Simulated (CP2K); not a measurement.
**UBLYP-D3(BJ)/DZVP-MOLOPT-SR-GTH (core potential) run of CH5BN (SMILES B[N]C)**

Aim: the vertical doublet–quartet gap of CH5BN at UBLYP-D3(BJ)/DZVP-MOLOPT-SR-GTH (core potential), from 2 runs. 

The calculation is run with CP2K 2026.2.

1 further run of the same task is left out (set aside as unsound or not needed).

## 1. Starting point

The species is CH5BN (8 atoms), meant as a doublet with charge 0. As SMILES, `B[N]C`. Geometry: relaxed at PBE0-D4/def2-TZVP.

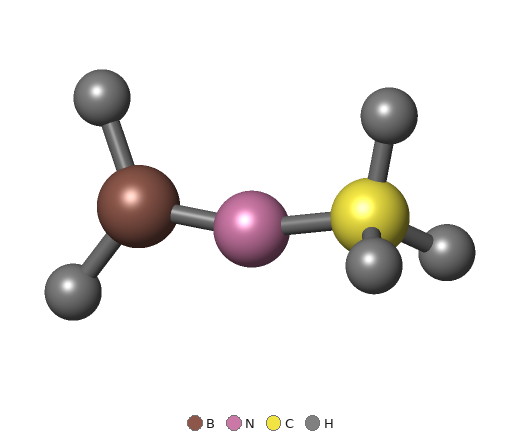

The structure, seen from a chosen angle (boron brown, nitrogen pink, carbon yellow, hydrogen grey).

## 2. A single-point energy at UBLYP-D3(BJ)/DZVP-MOLOPT-SR-GTH (core potential)

The input, job.inp:

```
&global
   project job
   run_type ENERGY
   print_level MEDIUM
&end global

&force_eval
   method QUICKSTEP
   &dft
      basis_set_file_name BASIS_MOLOPT
      potential_file_name GTH_POTENTIALS
      charge 0
      multiplicity 2
      uks T
      # Quickstep
      &qs
         method GPW
         eps_default 1.0E-10
      &end qs
      &mgrid
         cutoff 400
         rel_cutoff 50
         ngrids 4
      &end mgrid
      # no periodic images
      &poisson
         periodic NONE
         poisson_solver MULTIPOLE
      &end poisson
      # self-consistent field
      &scf
         scf_guess ATOMIC
         eps_scf 1.0E-05
         max_scf 40
         &ot ON
            minimizer DIIS
            preconditioner FULL_ALL
         &end ot
         &outer_scf
            eps_scf 1.0E-05
            max_scf 2
         &end outer_scf
      &end scf
      &xc
         &xc_functional BLYP
         &end xc_functional
         &vdw_potential
            potential_type PAIR_POTENTIAL
            &pair_potential
               type DFTD3(BJ)
               parameter_file_name dftd3.dat
               reference_functional BLYP
               r_cutoff 15
            &end pair_potential
         &end vdw_potential
      &end xc
      # extra output
      &print
         &moments
            periodic F
            reference COM
            max_moment 1
         &end moments
         &mo_cubes
            nlumo 2
            nhomo -1
            write_cube F
         &end mo_cubes
         &hirshfeld OFF
         &end hirshfeld
      &end print
   &end dft
   &subsys
      # vacuum box
      &cell
         abc [angstrom] 9.4 11 10.7
         periodic NONE
      &end cell
      &coord
         B     -0.373900     1.096100    -0.965000
         N      0.058500     0.275600    -0.008700
         C      0.339600    -0.835900     0.776800
         H     -1.007800     0.632300    -1.885400
         H     -0.143000     2.276400    -0.921600
         H     -0.096400    -0.755000     1.778600
         H      1.416200    -1.018200     0.865300
         H     -0.101000    -1.728600     0.304400
      &end coord
      &topology
         &center_coordinates
         &end center_coordinates
      &end topology
      &kind B
         basis_set DZVP-MOLOPT-SR-GTH-q3
         potential GTH-BLYP-q3
      &end kind
      &kind N
         basis_set DZVP-MOLOPT-SR-GTH-q5
         potential GTH-BLYP-q5
      &end kind
      &kind C
         basis_set DZVP-MOLOPT-SR-GTH-q4
         potential GTH-BLYP-q4
      &end kind
      &kind H
         basis_set DZVP-MOLOPT-SR-GTH-q1
         potential GTH-BLYP-q1
      &end kind
   &end subsys
&end force_eval
```

Run with:

```sh
OMP_NUM_THREADS=1 cp2k.psmp -i job.inp > job.out 2>&1
```

The program printed:

```text
CP2K| version string:                                       CP2K version 2026.2
[...]
 GLOBAL| Method name                                                        CP2K
[...]
 GLOBAL| Run type                                                         ENERGY
[...]
 DFT| Spin unrestricted (spin-polarized) Kohn-Sham calculation               UKS
 DFT| Multiplicity                                                             2
[...]
 DFT| Charge                                                                   0
[...]
 FUNCTIONAL| BECKE88:
 FUNCTIONAL| LYP:
[...]
 QS| Method:                                                                 GPW
[...]
 QS| Density cutoff [a.u.]:                                                200.0
[...]
 QS| Relative density cutoff [a.u.]:                                        25.0
[...]
                             - Atoms:                                          8
[...]
                             - Spherical basis functions:                     64
[...]
 Number of electrons:                                                          9
[...]
     1 OT DIIS     0.15E+00    4.6     0.12067376       -19.1219199857 -1.91E+01
[...]
    29 OT DIIS     0.15E+00    4.6     0.00000733       -21.3245785616 -1.00E-07
  *** SCF run converged in    29 steps ***
[...]
  Overlap energy of the core charge distribution:               0.00000849632292
  Self energy of the core charge distribution:                -51.32161043314613
  Core Hamiltonian energy:                                     16.14517000077623
  Hartree energy:                                              20.90880983491458
  Exchange-correlation energy:                                 -7.04924766246533
  Dispersion energy:                                           -0.00770879800165
  Total energy:                                               -21.32457856159938
[...]
                     Mulliken Population Analysis
 #  Atom  Element  Kind  Atomic population (alpha,beta) Net charge  Spin moment
       1     B        1         1.633176     1.709792    -0.342968    -0.076616
       2     N        2         2.833343     2.021862     0.144795     0.811481
       3     C        3         2.084036     2.091633    -0.175669    -0.007596
       4     H        4         0.514199     0.414916     0.070885     0.099283
       5     H        4         0.504514     0.425980     0.069506     0.078535
       6     H        4         0.469284     0.456162     0.074553     0.013122
       7     H        4         0.469205     0.456280     0.074515     0.012926
       8     H        4         0.492241     0.423376     0.084383     0.068865
 # Total charge and spin        9.000000     8.000000     0.000000     1.000000
[...]
  Dipole moment [Debye]
    X=  0.4137868E+00 Y= -0.1584962E+01 Z=  0.1138385E+01  Total=      1.9948044
[...]
 HOMO - LUMO gap [eV] :    2.678744
 ENERGY| Total FORCE_EVAL ( QS ) energy [hartree]            -21.324578561599385
[...]
```

Wall time 2.5 min (1 thread of Intel Xeon at 2.70GHz, shared host); peak memory 1.2 GiB.

## 3. The quartet at the same level

The input, run.inp:

```
&GLOBAL
    PROJECT run
    RUN_TYPE ENERGY
    PRINT_LEVEL MEDIUM
&END

&FORCE_EVAL
    METHOD Quickstep
    &DFT
        BASIS_SET_FILE_NAME BASIS_MOLOPT
        POTENTIAL_FILE_NAME GTH_POTENTIALS
        MULTIPLICITY 4
        UKS T
        &QS
            METHOD GPW
            EPS_DEFAULT 1.0E-10
        &END
        &MGRID
            CUTOFF 400
            REL_CUTOFF 50
            NGRIDS 4
        &END
        &POISSON
            PERIODIC NONE
            POISSON_SOLVER MULTIPOLE
        &END
        &SCF
            SCF_GUESS ATOMIC
            EPS_SCF 1.0E-05
            MAX_SCF 40
            &OT
                MINIMIZER DIIS
                PRECONDITIONER FULL_ALL
            &END
            &OUTER_SCF
                EPS_SCF 1.0E-05
                MAX_SCF 2
            &END
        &END
        &XC
            &XC_FUNCTIONAL BLYP
            &END
            &VDW_POTENTIAL
                POTENTIAL_TYPE PAIR_POTENTIAL
                &PAIR_POTENTIAL
                    TYPE DFTD3(BJ)
                    PARAMETER_FILE_NAME dftd3.dat
                    REFERENCE_FUNCTIONAL BLYP
                    R_CUTOFF 15
                &END
            &END
        &END
        &PRINT
            &MOMENTS
                PERIODIC F
                REFERENCE COM
                MAX_MOMENT 1
            &END
            &MO_CUBES
                NLUMO 2
                NHOMO -1
                WRITE_CUBE F
            &END
            &HIRSHFELD OFF
            &END
        &END
    &END
    &SUBSYS
        &CELL
            ABC 9.4 11 10.7
            PERIODIC NONE
        &END
        &COORD
            UNIT bohr
            B     -0.7065686     2.0713288    -1.8235857
            N      0.1105490     0.5208085    -0.0164406
            C      0.6417510    -1.5796221     1.4679393
            H     -1.9044660     1.1948738    -3.5628896
            H     -0.2702308     4.3017726    -1.7415716
            H     -0.1821696    -1.4267432     3.3610669
            H      2.6762301    -1.9241191     1.6351800
            H     -0.1908623    -3.2665806     0.5752326
        &END
        &TOPOLOGY
            &CENTER_COORDINATES
            &END
        &END
        &KIND B
            BASIS_SET DZVP-MOLOPT-SR-GTH-q3
            POTENTIAL GTH-BLYP-q3
        &END
        &KIND N
            BASIS_SET DZVP-MOLOPT-SR-GTH-q5
            POTENTIAL GTH-BLYP-q5
        &END
        &KIND C
            BASIS_SET DZVP-MOLOPT-SR-GTH-q4
            POTENTIAL GTH-BLYP-q4
        &END
        &KIND H
            BASIS_SET DZVP-MOLOPT-SR-GTH-q1
            POTENTIAL GTH-BLYP-q1
        &END
    &END
&END
```

Run with:

```sh
OMP_NUM_THREADS=1 cp2k.psmp -i run.inp > run.out 2>&1
```

The program printed (excerpt; [...] marks lines left out):

```text
CP2K| version string:                                       CP2K version 2026.2
[...]
 GLOBAL| Method name                                                        CP2K
[...]
 GLOBAL| Run type                                                         ENERGY
[...]
 DFT| Spin unrestricted (spin-polarized) Kohn-Sham calculation               UKS
 DFT| Multiplicity                                                             4
[...]
 DFT| Charge                                                                   0
[...]
 FUNCTIONAL| BECKE88:
 FUNCTIONAL| LYP:
[...]
 QS| Method:                                                                 GPW
[...]
 QS| Density cutoff [a.u.]:                                                200.0
[...]
 QS| Relative density cutoff [a.u.]:                                        25.0
[...]
                             - Atoms:                                          8
[...]
                             - Spherical basis functions:                     64
[...]
 Number of electrons:                                                         10
[...]
     1 OT DIIS     0.15E+00    4.2     0.10936681       -19.0579848313 -1.91E+01
[...]
    33 OT DIIS     0.15E+00    5.4     0.00000930       -21.1307271769 -1.20E-07
  *** SCF run converged in    33 steps ***
[...]
  Overlap energy of the core charge distribution:               0.00000849632207
  Self energy of the core charge distribution:                -51.32161043314613
  Core Hamiltonian energy:                                     16.30446912502761
  Hartree energy:                                              20.93793808277036
  Exchange-correlation energy:                                 -7.04382364980735
  Dispersion energy:                                           -0.00770879802386
  Total energy:                                               -21.13072717685731
[...]
                     Mulliken Population Analysis
 #  Atom  Element  Kind  Atomic population (alpha,beta) Net charge  Spin moment
       1     B        1         2.321192     1.312520    -0.633712     1.008672
       2     N        2         3.065973     1.591054     0.342973     1.474919
       3     C        3         2.066442     2.070589    -0.137031    -0.004147
[...]
  Dipole moment [Debye]
    X=  0.1258060E+01 Y= -0.3435577E+01 Z=  0.3068926E+01  Total=      4.7753757
[...]
 HOMO - LUMO gap [eV] :    2.171251
 ENERGY| Total FORCE_EVAL ( QS ) energy [hartree]            -21.130727176857313
[...]
```

It took 2.7 min on 1 thread of Intel Xeon at 2.70GHz, shared host; peak memory 1.2 GiB.

## 4. What came out

Level: UBLYP-D3(BJ)/DZVP-MOLOPT-SR-GTH (core potential).

| quantity | value |
| --- | --- |
| doublet: total energy | -21.32458 Eh |
| doublet: dipole moment | 1.99 D |
| doublet: HOMO energy (highest over α and β) | -5.47 eV |
| doublet: LUMO energy (lowest over α and β) | -3.47 eV |
| doublet: dispersion energy | -20.24 kJ/mol |
| doublet: ⟨S²⟩ | 0.756 |
| quartet: total energy | -21.13073 Eh |
| quartet: dipole moment | 4.78 D |
| quartet: HOMO energy (highest over α and β) | -1.09 eV |
| quartet: dispersion energy | -20.24 kJ/mol |
| quartet: ⟨S²⟩ | 3.759 |
| vertical energy of the quartet above the doublet | 5.275 eV |

What this shows: At this shape the quartet lies 5.27 eV (122 kcal/mol) above the doublet.
